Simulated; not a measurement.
# Molecular dynamics, with input and output: Th$_{12}$H$_{2}$N (part 5 of 5)

The same run, continued: Th$_{12}$H$_{2}$N (slab, 15 atoms in the cell); DFT PBEsol, scalar-relativistic, plane waves, PAW, no spin polarisation; cutoff 420 eV, 2×2×1 k-mesh, Fermi–Dirac smearing of 0.15 eV. The input holds or restrains some coordinates. It belongs to a series of runs on one base structure; here: dynamics from the start.

Geometry of the input (Å; fractional positions):
```
7.1842  0.0000  0.0000
3.5921  6.2217  0.0000
0.0000  0.0000  18.8659
Th 0.1667  0.1667  0.0530
Th 0.6667  0.1667  0.0530
Th 0.1667  0.6667  0.0530
Th 0.6667  0.6667  0.0530
Th -0.1667  0.3333  0.2085
Th 0.3333  0.3333  0.2085
Th -0.1667  0.8333  0.2085
Th 0.3333  0.8333  0.2085
Th 0.0000  0.0000  0.3639
Th 0.5000  0.0000  0.3639
Th -0.0000  0.5000  0.3639
Th 0.5000  0.5000  0.3639
N  0.8467  0.8275  0.5727
H  0.7393  0.8201  0.6045
H  0.9541  0.8350  0.6045
```

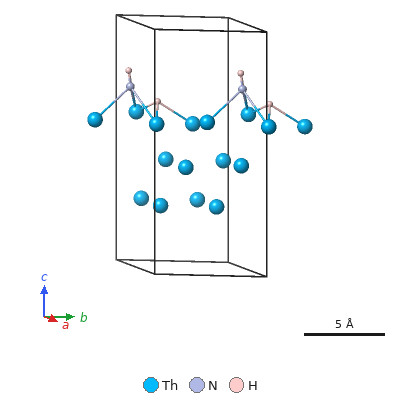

The geometry at step 325 of the log (ball-and-stick view of the cell of the calculation, with the vacuum cut short, seen slightly off an axis).

## Trajectory as extended XYZ, continued
```
15
Lattice="7.1842 0.0000 0.0000 3.5921 6.2217 0.0000 0.0000 0.0000 18.8659" Properties=species:S:1:pos:R:3:forces:R:3 step=279 time_fs=209.2 energy=-157074.36853 temperature=957.3
Th    1.7961    1.0370    1.0000    0.0086  -0.0802   0.0295
Th    5.3882    1.0370    1.0000   -0.0382  -0.0373   0.1385
Th    3.5921    4.1478    1.0000    0.0228  -0.0013   0.1080
Th    7.1842    4.1478    1.0000    0.0107   0.1051   0.1382
Th    0.0274    2.0734    3.7264   -0.0377   0.0855  -0.5310
Th    3.5607    2.0526    3.7589    0.1193  -0.0115  -0.3209
Th    1.8261    5.1625    3.8378   -0.0745  -0.0909   0.1449
Th    5.3927    5.2203    3.7616    0.0710   0.0987  -0.4593
Th    0.0709    0.1615    6.5368   -0.6974  -0.6005   1.0777
Th    3.6051    0.0500    6.7452    0.7408  -0.5733   2.1557
Th    1.7705    2.8585    6.6895   -0.0262   1.0781   0.0980
Th    5.4944    3.1180    6.2565   -0.2818   0.0269   0.9861
N     7.8015    5.9636    8.7775    0.2889  -0.1688  -1.5431
H     8.3667    6.0544    9.6581   -0.6178  -0.0937  -0.6402
H     6.3239    1.0099    8.8900    0.5115   0.2633  -1.3821
15
Lattice="7.1842 0.0000 0.0000 3.5921 6.2217 0.0000 0.0000 0.0000 18.8659" Properties=species:S:1:pos:R:3:forces:R:3 step=287 time_fs=215.2 energy=-157074.71577 temperature=1201.7
Th    1.7961    1.0370    1.0000    0.0082  -0.1060  -0.0409
Th    5.3882    1.0370    1.0000   -0.0365  -0.0519   0.1061
Th    3.5921    4.1478    1.0000    0.0213   0.0229   0.0797
Th    7.1842    4.1478    1.0000    0.0019   0.1300   0.1084
Th    0.0284    2.0749    3.7074   -0.0395   0.0459  -0.4436
Th    3.5597    2.0515    3.7419    0.1308  -0.0330  -0.2389
Th    1.8289    5.1596    3.8321   -0.0745  -0.0839   0.1598
Th    5.3938    5.2227    3.7452    0.0954   0.0441  -0.4197
Th    0.0620    0.1583    6.5210   -0.6865  -0.5280   0.8266
Th    3.6111    0.0490    6.7578    0.3469  -0.2313   0.4900
Th    1.7690    2.8598    6.6847   -0.0139   1.1198  -0.0543
Th    5.4980    3.1211    6.2312   -0.3148   0.0511   1.2039
N     7.8387    5.9357    8.6556   -0.1355  -0.7253  -1.0822
H     8.2306    6.0519    9.5747    0.2362  -0.0042   0.8459
H     5.9775    1.2811    8.7305    0.4605   0.3496  -1.5408
15
Lattice="7.1842 0.0000 0.0000 3.5921 6.2217 0.0000 0.0000 0.0000 18.8659" Properties=species:S:1:pos:R:3:forces:R:3 step=294 time_fs=220.5 energy=-157075.52860 temperature=1771.5
Th    1.7961    1.0370    1.0000    0.0018  -0.1288  -0.1140
Th    5.3882    1.0370    1.0000   -0.0302  -0.0699   0.0765
Th    3.5921    4.1478    1.0000    0.0279   0.0570   0.0679
Th    7.1842    4.1478    1.0000   -0.0209   0.1618   0.0874
Th    0.0293    2.0763    3.6902   -0.0080  -0.0309  -0.3732
Th    3.5589    2.0505    3.7266    0.1063  -0.0922  -0.1616
Th    1.8313    5.1569    3.8274   -0.0678  -0.0793   0.1516
Th    5.3948    5.2249    3.7303    0.1358  -0.0155  -0.3248
Th    0.0533    0.1549    6.5082   -0.7151  -0.4333   0.5921
Th    3.6168    0.0479    6.7694   -0.4292   0.3236  -1.9250
Th    1.7677    2.8623    6.6804    0.0285   1.1420  -0.2248
Th    5.5008    3.1239    6.2106   -0.3961   0.2486   1.1308
N     7.8746    5.8982    8.5398    1.1516  -0.9815   3.1025
H     8.1003    6.0288    9.5571   -0.0972  -0.2188  -0.8200
H     5.8033    1.6121    8.1628    0.3125   0.1172  -1.2652
15
Lattice="7.1842 0.0000 0.0000 3.5921 6.2217 0.0000 0.0000 0.0000 18.8659" Properties=species:S:1:pos:R:3:forces:R:3 step=302 time_fs=226.5 energy=-157074.62554 temperature=1145.0
Th    1.7961    1.0370    1.0000   -0.0027  -0.0563  -0.2232
Th    5.3882    1.0370    1.0000   -0.0223  -0.0919   0.0433
Th    3.5921    4.1478    1.0000    0.0268   0.0746   0.0311
Th    7.1842    4.1478    1.0000   -0.0229   0.1780   0.0598
Th    0.0302    2.0777    3.6701    0.0284  -0.1397  -0.2324
Th    3.5582    2.0492    3.7090    0.0685  -0.1945  -0.0383
Th    1.8339    5.1537    3.8222   -0.0663  -0.0258   0.1205
Th    5.3961    5.2274    3.7128    0.1521  -0.0606  -0.1079
Th    0.0424    0.1504    6.4944   -0.6519  -0.2890   0.3577
Th    3.6226    0.0470    6.7798   -1.3481   0.7828  -3.7004
Th    1.7662    2.8668    6.6752    0.0464   1.0843  -0.3731
Th    5.5034    3.1281    6.1879   -1.2361   5.3067  -3.4405
N     7.9410    5.8317    8.4652    1.8249  -1.2015   3.1564
H     7.9575    5.9526    9.4726    0.2551  -0.1295   0.6421
H     5.7268    1.8669    7.2821    0.9480  -5.2377   3.7051
15
Lattice="7.1842 0.0000 0.0000 3.5921 6.2217 0.0000 0.0000 0.0000 18.8659" Properties=species:S:1:pos:R:3:forces:R:3 step=310 time_fs=232.5 energy=-157075.52164 temperature=1768.4
Th    1.7961    1.0370    1.0000    0.0088  -0.1040  -0.2320
Th    5.3882    1.0370    1.0000   -0.0274  -0.1011   0.0031
Th    3.5921    4.1478    1.0000    0.0276   0.0773  -0.0076
Th    7.1842    4.1478    1.0000    0.0425   0.1652  -0.0056
Th    0.0312    2.0791    3.6496   -0.0712  -0.0206  -0.1179
Th    3.5575    2.0476    3.6914    0.1434  -0.1888   0.0678
Th    1.8363    5.1504    3.8172   -0.1332  -0.0084   0.0797
Th    5.3977    5.2298    3.6951    0.1541   0.0098  -0.2371
Th    0.0309    0.1451    6.4810    2.5884  -2.5208  -1.0619
Th    3.6267    0.0473    6.7853   -0.4566   0.4765  -1.8981
Th    1.7647    2.8730    6.6694   -0.0100   1.1489  -0.3022
Th    5.5045    3.1375    6.1625   -0.3716  -0.1370   0.8579
N     8.0478    5.7362    8.4702    0.8605  -1.0621   1.6324
H     7.9100    5.8226    9.4821    0.3646  -0.1819   0.2870
H     5.7954    1.0382    7.1396   -3.1198   2.4468   0.9347
15
Lattice="7.1842 0.0000 0.0000 3.5921 6.2217 0.0000 0.0000 0.0000 18.8659" Properties=species:S:1:pos:R:3:forces:R:3 step=317 time_fs=237.8 energy=-157075.27486 temperature=1590.3
Th    1.7961    1.0370    1.0000    0.0165  -0.0761  -0.2893
Th    5.3882    1.0370    1.0000   -0.0406  -0.1129  -0.0281
Th    3.5921    4.1478    1.0000   -0.0095   0.0525  -0.0754
Th    7.1842    4.1478    1.0000    0.0830   0.1667  -0.0650
Th    0.0320    2.0802    3.6315   -0.1033  -0.0079  -0.0574
Th    3.5572    2.0460    3.6760    0.1547  -0.1781   0.1321
Th    1.8384    5.1476    3.8129   -0.1593   0.0051   0.0914
Th    5.3993    5.2319    3.6794    0.1589  -0.0101  -0.1893
Th    0.0227    0.1383    6.4685    0.0332  -0.7682   0.1527
Th    3.6295    0.0481    6.7875   -2.0270  -1.0093  -0.7342
Th    1.7635    2.8798    6.6640   -0.0331   1.2199  -0.1561
Th    5.5049    3.1464    6.1408   -0.4631  -0.3207   0.8983
N     8.1594    5.6310    8.5128   -0.4657  -0.9888   0.4756
H     7.9666    5.6523    9.5368    0.5250  -0.1691  -0.3529
H     5.3232    0.6069    7.2969    2.3304   2.1969   0.1977
15
Lattice="7.1842 0.0000 0.0000 3.5921 6.2217 0.0000 0.0000 0.0000 18.8659" Properties=species:S:1:pos:R:3:forces:R:3 step=325 time_fs=243.8 energy=-157075.83929 temperature=1987.6
Th    1.7961    1.0370    1.0000    0.0143  -0.1020  -0.4132
Th    5.3882    1.0370    1.0000   -0.0498  -0.1355  -0.0668
Th    3.5921    4.1478    1.0000    0.0058   0.0779  -0.0860
Th    7.1842    4.1478    1.0000    0.0735   0.2098  -0.0967
Th    0.0327    2.0814    3.6107   -0.0844  -0.0590   0.0028
Th    3.5570    2.0439    3.6586    0.1442  -0.1964   0.2056
Th    1.8404    5.1444    3.8081   -0.2105   0.0430   0.1006
Th    5.4013    5.2343    3.6611    0.1554   0.0313  -0.1018
Th    0.0140    0.1292    6.4542   -0.4366  -0.6252   0.4689
Th    3.6302    0.0475    6.7890    0.3616  -1.1034   1.0157
Th    1.7620    2.8892    6.6577    0.0013   1.3342   0.0389
Th    5.5047    3.1561    6.1172   -0.4902  -0.3190   1.1471
N     8.2779    5.4887    8.5637   -0.9324  -0.4317  -2.5945
H     8.1844    5.4132    9.5712    0.3792  -0.1069   0.6449
H     5.3351    0.8576    7.6220    1.0687   1.3828  -0.2657
15
Lattice="7.1842 0.0000 0.0000 3.5921 6.2217 0.0000 0.0000 0.0000 18.8659" Properties=species:S:1:pos:R:3:forces:R:3 step=332 time_fs=249.0 energy=-157076.15388 temperature=2212.4
Th    1.7961    1.0370    1.0000    0.0045  -0.1299  -0.5195
Th    5.3882    1.0370    1.0000   -0.0441  -0.1541  -0.1085
Th    3.5921    4.1478    1.0000   -0.0058   0.0989  -0.1034
Th    7.1842    4.1478    1.0000    0.0577   0.2420  -0.1422
Th    0.0332    2.0824    3.5925   -0.0258  -0.1145   0.0152
Th    3.5569    2.0419    3.6436    0.1333  -0.1878   0.2672
Th    1.8420    5.1416    3.8040   -0.2369   0.0279   0.1048
Th    5.4032    5.2364    3.6450    0.1811   0.0223   0.0129
Th    0.0058    0.1204    6.4423   -0.5548  -0.5932   0.7670
Th    3.6304    0.0455    6.7913    1.6483  -0.9391   2.2263
Th    1.7607    2.8992    6.6521    0.0269   1.4986   0.3254
Th    5.5039    3.1643    6.0980   -0.3905   0.0365   1.2681
N     8.3628    5.3539    8.5706   -0.8094  -0.1521  -1.8583
H     8.4926    5.1826    9.6125    0.0572   0.1821  -1.3091
H     5.8147    1.5097    7.8732   -0.0417   0.1625  -0.9456
15
Lattice="7.1842 0.0000 0.0000 3.5921 6.2217 0.0000 0.0000 0.0000 18.8659" Properties=species:S:1:pos:R:3:forces:R:3 step=340 time_fs=255.0 energy=-157076.23963 temperature=2273.5
Th    1.7961    1.0370    1.0000    0.0282  -0.0617  -0.5951
Th    5.3882    1.0370    1.0000   -0.0550  -0.1766  -0.1498
Th    3.5921    4.1478    1.0000   -0.0682   0.0790  -0.1761
Th    7.1842    4.1478    1.0000    0.1126   0.2406  -0.2371
Th    0.0338    2.0834    3.5718    0.0418  -0.1493   0.0756
Th    3.5571    2.0392    3.6269    0.0999  -0.1614   0.3009
Th    1.8435    5.1385    3.7995   -0.2233   0.0495   0.1183
Th    5.4057    5.2389    3.6266    0.1543   0.0619   0.1011
Th   -0.0043    0.1096    6.4297   -0.7209  -0.4527   0.8469
Th    3.6329    0.0419    6.7968    1.3733  -1.3337   1.9580
Th    1.7592    2.9126    6.6463   -0.2864   1.6710   0.7015
Th    5.5025    3.1738    6.0777   -0.6398   0.3740   0.8269
N     8.4407    5.1984    8.5238   -0.6983   0.5183  -3.6417
H     8.8769    4.9524    9.4147    0.0884  -0.0214   0.2456
H     6.3948    2.2985    7.8923    0.7935  -0.6376  -0.3750
15
Lattice="7.1842 0.0000 0.0000 3.5921 6.2217 0.0000 0.0000 0.0000 18.8659" Properties=species:S:1:pos:R:3:forces:R:3 step=347 time_fs=260.2 energy=-157076.48281 temperature=2440.5
Th    1.7961    1.0370    1.0000    0.0737  -0.0087  -0.6429
Th    5.3882    1.0370    1.0000   -0.0881  -0.1745  -0.1986
Th    3.5921    4.1478    1.0000   -0.0994   0.0474  -0.2112
Th    7.1842    4.1478    1.0000    0.1699   0.2382  -0.3199
Th    0.0344    2.0841    3.5537   -0.0118  -0.1278   0.1903
Th    3.5574    2.0367    3.6126    0.1405  -0.1588   0.3758
Th    1.8445    5.1358    3.7958   -0.2092   0.1263   0.0784
Th    5.4081    5.2411    3.6107    0.1196   0.1049   0.1443
Th   -0.0140    0.0996    6.4197   -0.5608  -0.5414   0.5795
Th    3.6367    0.0371    6.8041    1.3623  -1.4374   1.6201
Th    1.7576    2.9264    6.6420    0.2325   1.8808   0.4099
Th    5.5005    3.1824    6.0611   -0.2482  -0.0825   1.3235
N     8.4990    5.0699    8.4191    0.4888   0.3477  -2.4042
H     9.1784    4.7800    9.1807   -0.8315   0.3918  -0.6153
H     7.0762    2.8344    7.7722   -0.5382  -0.6059  -0.3296
15
Lattice="7.1842 0.0000 0.0000 3.5921 6.2217 0.0000 0.0000 0.0000 18.8659" Properties=species:S:1:pos:R:3:forces:R:3 step=355 time_fs=266.2 energy=-157075.71176 temperature=1903.1
Th    1.7961    1.0370    1.0000    0.1130   0.0228  -0.6982
Th    5.3882    1.0370    1.0000   -0.0901  -0.1880  -0.2500
Th    3.5921    4.1478    1.0000   -0.1221   0.0237  -0.2413
Th    7.1842    4.1478    1.0000    0.1935   0.2510  -0.3911
Th    0.0350    2.0847    3.5334   -0.0708  -0.1296   0.2760
Th    3.5579    2.0336    3.5968    0.1602  -0.1389   0.4911
Th    1.8453    5.1329    3.7915   -0.2421   0.1692   0.0328
Th    5.4110    5.2438    3.5927    0.1250   0.0702   0.2603
Th   -0.0260    0.0874    6.4091   -0.4645  -0.6139   0.2553
Th    3.6430    0.0296    6.8146    1.2036  -1.3415   1.0763
Th    1.7569    2.9447    6.6371    2.9533   0.8578  -1.4763
Th    5.4979    3.1922    6.0439    0.0580  -0.1403   1.4665
N     8.5695    4.9348    8.2368    0.2611   0.9888  -2.4803
H     9.3690    4.6659    8.8298   -0.0305   0.1369   0.4422
H     7.4946    3.2763    7.6586   -4.0478   0.0319   1.2366
15
Lattice="7.1842 0.0000 0.0000 3.5921 6.2217 0.0000 0.0000 0.0000 18.8659" Properties=species:S:1:pos:R:3:forces:R:3 step=362 time_fs=271.5 energy=-157076.84188 temperature=2694.8
Th    1.7961    1.0370    1.0000    0.0989   0.0146  -0.7763
Th    5.3882    1.0370    1.0000   -0.1430  -0.2418  -0.2772
Th    3.5921    4.1478    1.0000   -0.1454   0.0217  -0.2694
Th    7.1842    4.1478    1.0000    0.2367   0.2633  -0.4371
Th    0.0355    2.0851    3.5159    0.0284  -0.1193   0.3097
Th    3.5586    2.0308    3.5836    0.1756  -0.1097   0.5935
Th    1.8458    5.1306    3.7879   -0.2466   0.1722  -0.0077
Th    5.4136    5.2462    3.5772    0.1631   0.1323   0.2980
Th   -0.0370    0.0759    6.4002   -0.3718  -0.5966   0.0329
Th    3.6500    0.0214    6.8252    0.6517  -1.1673   0.5573
Th    1.7591    2.9620    6.6316   -0.3592   1.0454   0.4233
Th    5.4956    3.2006    6.0307   -0.5631  -0.3137   1.2281
N     8.6394    4.8348    8.0288    1.3090   0.8283  -1.0212
H     9.4850    4.6158    8.6134   -0.4106   0.3150   0.1705
H     6.9368    3.6176    7.7773   -0.4236  -0.2445  -0.8248
15
Lattice="7.1842 0.0000 0.0000 3.5921 6.2217 0.0000 0.0000 0.0000 18.8659" Properties=species:S:1:pos:R:3:forces:R:3 step=370 time_fs=277.5 energy=-157076.74611 temperature=2629.2
Th    1.7961    1.0370    1.0000    0.0679   0.0236  -0.8497
Th    5.3882    1.0370    1.0000   -0.1301  -0.3190  -0.3471
Th    3.5921    4.1478    1.0000   -0.1533   0.0401  -0.3046
Th    7.1842    4.1478    1.0000    0.2735   0.2654  -0.4786
Th    0.0360    2.0854    3.4963   -0.0061  -0.1408   0.2778
Th    3.5595    2.0274    3.5694    0.1821  -0.1069   0.6650
Th    1.8460    5.1282    3.7837   -0.2407   0.2272  -0.0907
Th    5.4169    5.2492    3.5600    0.1630   0.1815   0.3772
Th   -0.0500    0.0620    6.3899   -0.1761  -0.4756  -0.2087
Th    3.6588    0.0104    6.8380   -0.2656  -0.5416  -0.0962
Th    1.7615    2.9829    6.6255    0.2288  -1.3993  -1.0027
Th    5.4922    3.2097    6.0170   -1.0553  -0.8807   0.1003
N     8.7439    4.7425    7.7675    0.9512   1.9512   1.0581
H     9.5304    4.6440    8.4612   -0.4585   0.1134   0.1599
H     6.1159    3.9952    7.7752    0.6192   1.0614   0.7403
```

The PBEsol dynamics run behind this (15 atoms in its input) took 45 min of wall time on 2 threads of Intel Xeon Platinum 8488C (Sapphire Rapids), with a peak memory of 1.8 GiB. The command was `dft run input.yaml --threads 2 --pin off --max-ram 5120MiB --backend cpu --events-out ev --progress --plain --runs-dir out`. The host was shared, and the program was a development build.
